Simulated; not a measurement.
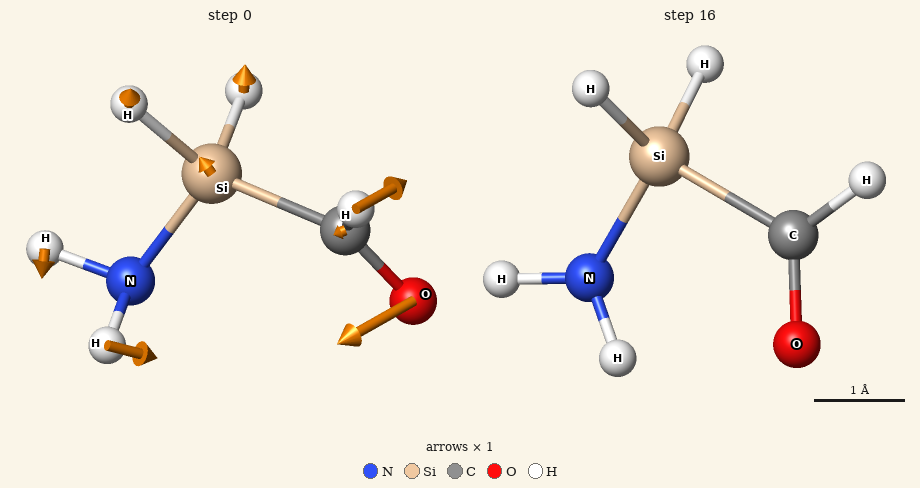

The structure of CH5NOSi before (left) and after (right) a relaxation, at one scale. The orange arrows give the displacements, at their true length.

A ball-and-stick model, seen at a tilt.

The run was meant to prepare an end point of a later path (torsion) calculation, from a guessed geometry; whether the relaxed structure still is that end point isn't judged here.

These are results of an electronic-structure code, RKS PBE-D4/def2-SVP, not measurements. (no spin polarisation; force threshold 0.015 eV/Å; at most 40 steps)

Question: Summarise the run.

Answer: Over 15 accepted moves (16 points after the start) the energy falls by 0.685 eV. The largest force component goes from 4.2 to 0.0042 eV/Å. The line search rejected the trial step at point 8 of the run, counted from 0. The atom that moves furthest after the best rigid fit is the O atom (1.14 Å). Largest moves by element: O 1.14 Å, H 0.88 Å, Si 0.24 Å, C 0.15 Å, N 0.04 Å. Among the contacts that change: C–Si 1.857 → 1.946 Å, N–Si 1.647 → 1.729 Å, H–N 1.074 → 1.027 Å, H–N 1.058 → 1.020 Å. Among the angles between lasting bonds that change: Si–N–H 111.1° → 124.3°, N–Si–C 113.3° → 100.8°, H–N–H 100.9° → 112.5°. Among other motions, groups turn about C–Si by about 60°.

Time and hardware: the PBE-D4/def2-SVP relaxation behind this (9 atoms in its input) took 46 s of wall time on one thread of Intel Xeon Platinum 8259CL (Skylake/Cascade Lake), with a peak memory of 0.16 GiB. The command was `dft run input.yaml --threads 1 --pin off --max-ram 2048MiB --backend cpu --events-out ev --progress --plain --runs-dir out`. The host was shared, so the time is rough. The program was a development build.
